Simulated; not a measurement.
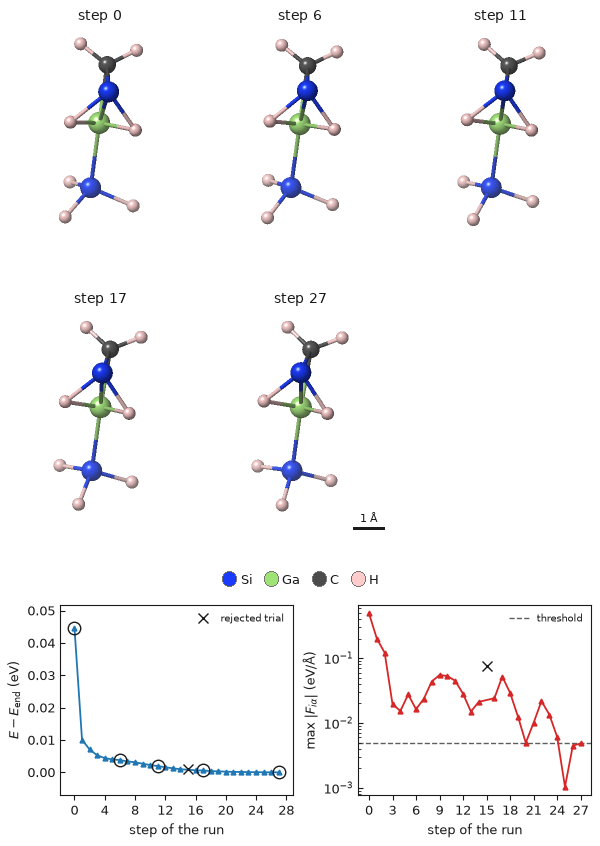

Frames of a relaxation of CH₇GaSi₂, marked on the history of the run. A ball-and-stick model, seen from a free direction.

The start comes from PBE-D4/def2-SVP.

Level of theory: RKS PBE0-D4/def2-TZVP.

Input
```yaml
crystal:
  periodic: [false, false, false]
  atoms:
    - {symbol: Si, position_ang: [-0.671206, 2.088255, -0.584627]}
    - {symbol: Ga, position_ang: [-0.025798, -0.066537, 0.213705]}
    - {symbol: C, position_ang: [0.431498, -1.609702, 1.307846]}
    - {symbol: Si, position_ang: [0.854443, -2.253410, -0.537955]}
    - {symbol: H, position_ang: [-1.320755, 1.980572, -1.936547]}
    - {symbol: H, position_ang: [-1.624322, 2.751124, 0.373038]}
    - {symbol: H, position_ang: [0.575834, 2.925482, -0.690281]}
    - {symbol: H, position_ang: [1.300541, -1.506757, 1.984166]}
    - {symbol: H, position_ang: [-0.403077, -2.133694, 1.809844]}
    - {symbol: H, position_ang: [1.463460, -0.748352, -0.863802]}
    - {symbol: H, position_ang: [-0.515118, -1.483980, -1.054688]}
basis:
  gaussian: {orbitals: def2-TZVP}
hamiltonian: {xc: pbe0, dispersion: d4}
relax: {f_tol: 0.005, max_steps: 150}
```

Launched with:
```bash
dft run in.yaml --threads 4 --pin off --events-out ev --progress --plain --max-ram 10444MiB
```

Question: What happens along the run?

Answer: The largest move after the best rigid fit is that of H5, 0.58 Å. By element the largest moves are H 0.58 Å, Si 0.26 Å, C 0.13 Å, Ga 0.09 Å. Among the contacts that change: Ga2–Si4 2.474 → 2.431 Å, C3–Si4 2.000 → 1.965 Å, Ga2–H10 1.961 → 1.929 Å, Si4–H10 1.656 → 1.637 Å. Among the angles between lasting bonds that change: Si1–Ga2–Si4 142.4° → 146.3°, Si1–Ga2–C3 165.3° → 161.7°. Among other motions, torsion angles change about Si1–Ga2 by about 35°. Over 26 accepted moves (27 points after the start) the energy falls by 0.045 eV. The largest force component goes from 0.49 to 0.0048 eV/Å. The line search rejected the trial step at point 15 of the run, counted from 0. The forces were under the threshold at step 20 (counted from 0), but the run went on from there. From step 0 to 6: H atoms move most (0.10 Å), energy −0.041 eV. From step 6 to 11: H5 moves most (0.21 Å), energy −0.002 eV. From step 11 to 17: H atoms move most (0.18 Å), energy −0.001 eV. From step 17 to 27: H5 moves most (0.11 Å), energy −0.001 eV.

| step | E − E(0), eV | largest force component, eV/Å | note |
| --- | --- | --- | --- |
| 0 | 0.0000 | 0.4899 |  |
| 1 | -0.0346 | 0.2005 |  |
| 2 | -0.0376 | 0.1212 |  |
| 3 | -0.0394 | 0.0196 |  |
| 4 | -0.0403 | 0.0153 |  |
| 5 | -0.0407 | 0.0275 |  |
| 6 | -0.0409 | 0.0163 |  |
| 7 | -0.0413 | 0.0237 |  |
| 8 | -0.0416 | 0.0435 |  |
| 9 | -0.0420 | 0.0551 |  |
| 10 | -0.0424 | 0.0529 |  |
| 11 | -0.0427 | 0.0448 |  |
| 12 | -0.0431 | 0.0282 |  |
| 13 | -0.0434 | 0.0150 |  |
| 14 | -0.0437 | 0.0212 |  |
| 15 | -0.0436 | 0.0750 | rejected |
| 16 | -0.0440 | 0.0242 |  |
| 17 | -0.0441 | 0.0520 |  |
| 18 | -0.0443 | 0.0292 |  |
| 19 | -0.0444 | 0.0126 |  |
| 20 | -0.0445 | 0.0050 |  |
| 21 | -0.0445 | 0.0101 |  |
| 22 | -0.0446 | 0.0218 |  |
| 23 | -0.0446 | 0.0135 |  |
| 24 | -0.0446 | 0.0061 |  |
| 25 | -0.0446 | 0.0010 |  |
| 26 | -0.0447 | 0.0045 |  |
| 27 | -0.0447 | 0.0048 |  |

The PBE0-D4/def2-TZVP relaxation behind this (11 atoms in its input) took 88 s on 4 threads of Arm Neoverse V2. The host was shared, and the program was a development build.
